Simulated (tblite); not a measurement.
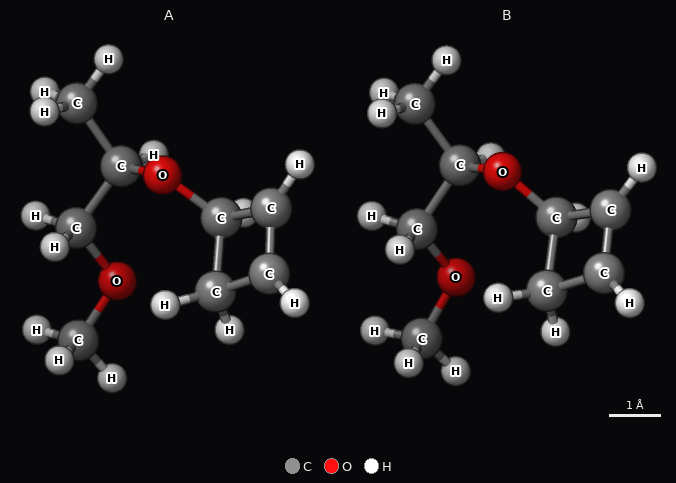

Two geometries of C₈H₁₄O₂, drawn at one scale. One is the start of a relaxation, the other its converged end. The picture is a ball-and-stick view, seen from a free direction.

Computed with GFN2-xTB geometry optimisation, gas phase (tblite). 

> Which one is relaxed?

Structure B is the relaxed one. The energy falls by 3.59 kcal/mol in 95 geometry steps. The largest move after the best rigid fit is that of an H atom, 0.27 Å. Largest moves by element: H 0.27 Å, C 0.15 Å, O 0.10 Å. Near-neighbour distances that change, for instance: C–O 1.443 → 1.402 Å, C–H 1.111 → 1.088 Å, C–C 1.541 → 1.564 Å, C–O 1.422 → 1.403 Å. Among the angles between lasting bonds that change: C–C–H 111.5° → 107.1°, C–C–H 107.8° → 110.2°, O–C–H 108.3° → 110.7°. Cost: 0.63 s on 1 thread of AMD EPYC 9R45 96-Core Processor, with other jobs on the host.
